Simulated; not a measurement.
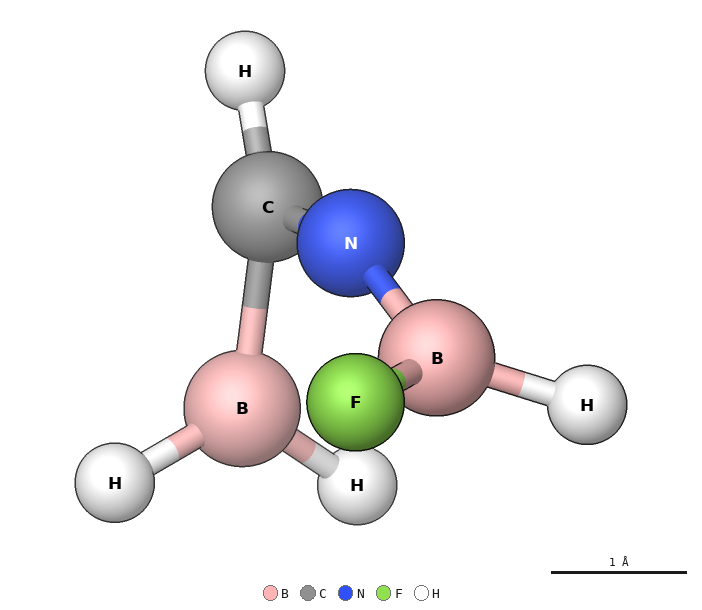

Starting geometry of the run.

Input file:

```yaml
crystal:
  periodic: [false, false, false]
  atoms:
    - {symbol: B, position_ang: [0.430739, -0.020607, -1.215643]}
    - {symbol: C, position_ang: [0.300933, -1.251357, -0.307345]}
    - {symbol: N, position_ang: [-0.081890, -0.506650, 0.627906]}
    - {symbol: B, position_ang: [-0.519267, 0.702877, 1.178467]}
    - {symbol: F, position_ang: [0.308425, 1.427832, 1.925711]}
    - {symbol: H, position_ang: [-0.535499, 0.315674, -1.832193]}
    - {symbol: H, position_ang: [1.454516, 0.590229, -1.224445]}
    - {symbol: H, position_ang: [0.391855, -2.333480, -0.223849]}
    - {symbol: H, position_ang: [-1.661413, 1.029081, 1.054390]}
basis:
  gaussian: {orbitals: "6-31G*"}
hamiltonian: {xc: {name: PBE}, dispersion: d4}
md: {timestep: 0.5 fs, n_steps: 20, ensemble: nvt_langevin, temperature: 500, initial_velocities: maxwell_boltzmann, friction: 0.01, seed: 295}
```

It was started with:

```sh
dft run in.yaml --threads 2 --pin off --events-out ev --progress --plain --max-ram 4352MiB
```

What the program printed (its end):

```
mean field -6653.62272128 eV, -244.5161250196 hartree, gradient 2.7e-5 eV, S^2 0.000000; 1 other end points of the search recorded, 0 dependent functions left out
the calculation of the forces begins
reference -6653.62274565 eV, -244.5161259151 hartree; 18, 18 occupied and 65, 65 virtual orbitals, 929 factors
md step    20: t =    10.00 fs  T =   193.3 K  F+E_penalty+E_count = -6653.77531453 eV  E_kin = 0.224931 eV  (28 SCF iters, 3 dispersion substeps)
Total energy: -6653.77533890 eV, -244.5217336137 hartree
Atom 0 at     0.477469     0.017615    -1.218689 Å, force    -2.787210    -1.404880    -0.366667 eV/Å
Atom 1 at     0.283850    -1.263835    -0.355187 Å, force     1.000033     2.532303     0.068080 eV/Å
Atom 2 at    -0.097525    -0.555347     0.644708 Å, force    -0.804420     0.176063     0.178210 eV/Å
Atom 3 at    -0.551595     0.690879     1.232925 Å, force     1.613379    -0.539390    -0.412781 eV/Å
Atom 4 at     0.318336     1.452505     1.936377 Å, force     0.024015    -0.452016    -0.075168 eV/Å
Atom 5 at    -0.497274     0.246478    -1.931112 Å, force     0.386687     0.207395     0.233728 eV/Å
Atom 6 at     1.335062     0.729659    -1.068153 Å, force     1.838943     1.182032     0.101087 eV/Å
Atom 7 at     0.571026    -2.284474    -0.409606 Å, force    -0.216480    -1.544187     0.494169 eV/Å
Atom 8 at    -1.635095     1.118597     1.179135 Å, force    -1.054947    -0.157320    -0.220659 eV/Å
Dipole moment:     0.011994    -0.423204    -0.135665 e Å
```

The calculation finished and met its thresholds.

The calculation behind this (9 atoms in its input) took 20 s (wall time) on 2 threads of AMD EPYC 7B13. The host was shared, so the time is rough. The program was a development build.
